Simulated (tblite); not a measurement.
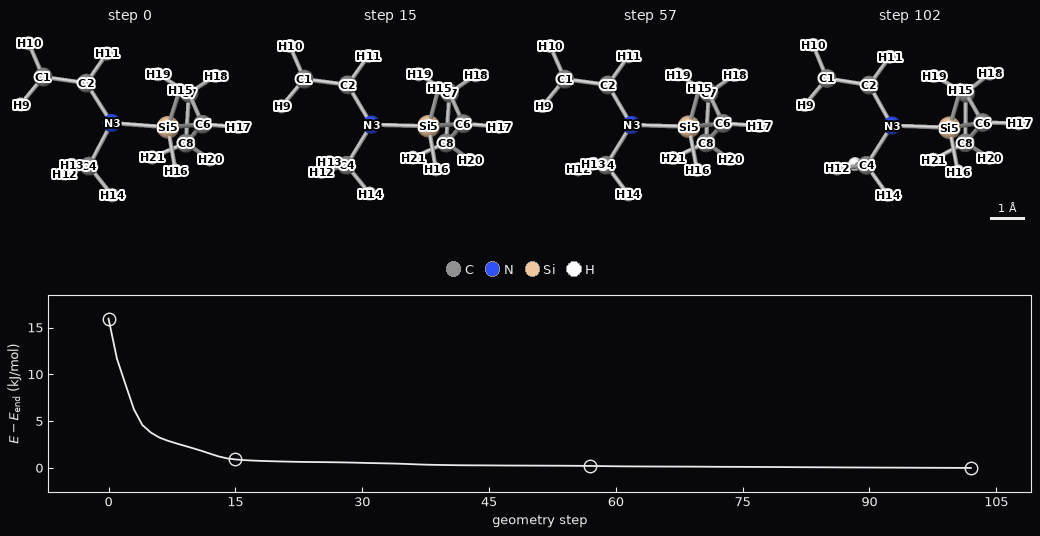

Frames of a relaxation of C6H13NSi, marked on the history of the run. A ball-and-stick model, seen at a tilt.

These are results of GFN2-xTB geometry optimisation, gas phase in tblite, not measurements. 

**Describe the path.**

The atom that moves furthest after the best rigid fit is H12 (0.29 Å). Largest moves by element: H 0.29 Å, C 0.14 Å, N 0.12 Å, Si 0.06 Å. Near-neighbour distances that change, for instance: N3–C4 1.474 → 1.444 Å, C2–N3 1.403 → 1.378 Å, N3–Si5 1.715 → 1.736 Å, C4–H14 1.107 → 1.087 Å. Bond angles that change, for instance: C4–N3–Si5 114.9° → 121.4°, C2–N3–Si5 126.1° → 121.5°, N3–C4–H14 113.8° → 109.6°. The energy falls by 15.9 kJ/mol in 102 geometry steps. Cost: 0.45 s on 1 thread of AMD EPYC 9R45 96-Core Processor (shared host). From step 0 to 15: H12 moves most (0.11 Å), energy −15.0 kJ/mol. From step 15 to 57: H14 moves most (0.15 Å), energy −0.69 kJ/mol. From step 57 to 102: H18 moves most (0.15 Å), energy −0.21 kJ/mol.

```
step  E − E(0), kJ/mol
   0              0.00
   1             -4.30
   2             -7.01
   3             -9.68
   4            -11.36
   5            -12.17
   6            -12.70
   7            -13.04
   8            -13.32
   9            -13.59
  10            -13.85
  15            -15.04
  20            -15.25
  25            -15.33
  29            -15.38
  34            -15.49
  39            -15.63
  44            -15.67
  49            -15.70
  54            -15.71
  58            -15.75
  63            -15.79
  68            -15.81
  73            -15.83
  78            -15.85
  83            -15.87
  87            -15.89
  92            -15.92
  97            -15.93
 102            -15.95
```
